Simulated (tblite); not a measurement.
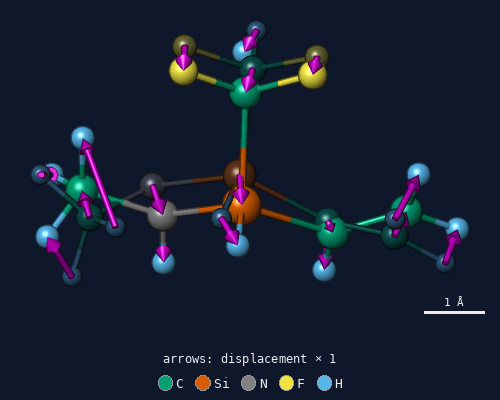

This is a relaxation of C4H9F2NSi. The starting structure is drawn faded, the final one solid; purple arrows show the displacements, at their true length. The two geometries are superimposed by the best rigid fit.

The picture is a ball-and-stick view, seen at a tilt.

Level of theory: GFN2-xTB geometry optimisation, gas phase in tblite. 

Q: What did the optimiser do to the structure, and how much energy did it gain?

A: The energy falls by 92.8 kJ/mol in 199 geometry steps. The atom that moves furthest after the best rigid fit is an H atom (1.72 Å). Largest moves by element: H 1.72 Å, Si 0.60 Å, N 0.60 Å, F 0.58 Å, C 0.56 Å. Among the contacts that change: N–Si 1.798 → 1.716 Å, C–Si 1.862 → 1.942 Å, C–Si 1.813 → 1.878 Å, C–H 1.122 → 1.086 Å. Bond angles that change, for instance: Si–N–C 107.1° → 125.3°, N–Si–H 105.8° → 118.6°, C–Si–N 113.5° → 105.9°. Among other motions, groups turn about C–Si by about 25°. Cost: 5 s on 1 thread of Intel(R) Xeon(R) Processor @ 2.50GHz, on a shared host.
